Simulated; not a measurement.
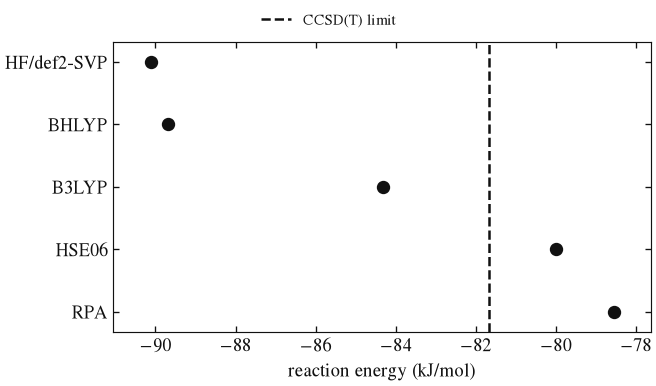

Electronic reaction energy of CH₆FNOSi (N[SiH](F)CO) + NH₃ (N) → SiN₂H₅F (N[SiH](N)F) + CH₄O (CO) (SMILES in brackets) at several levels (functionals in def2-TZVPP unless a basis is named), isolated molecules at PBE0-D4 triple-zeta geometries, minima by their frequencies, no zero-point or thermal terms. The line is frozen-core CCSD(T) at the basis limit (MP2 extrapolated from triple and quadruple zeta, plus CCSD(T) less MP2 in a smaller set). RPA holds a correlation term that converges slowly with the basis, so part of the distance to the limit is basis error. The distance of HF/def2-SVP to the limit includes basis error.

Q: What range do the values span, the line included?

A: From −90.1 kJ/mol (HF/def2-SVP) to −78.6 kJ/mol (RPA).

Q: What do zero-point energy and temperature add?

A: Zero-point change 3.3 kJ/mol; at 298.15 K and 1 bar the CCSD(T) limit plus thermal terms gives an enthalpy of reaction of −80.5 and a free energy of −84.0 kJ/mol (harmonic PBE0-D4 modes, ideal gas).

Caveats: one conformer of each flexible molecule.
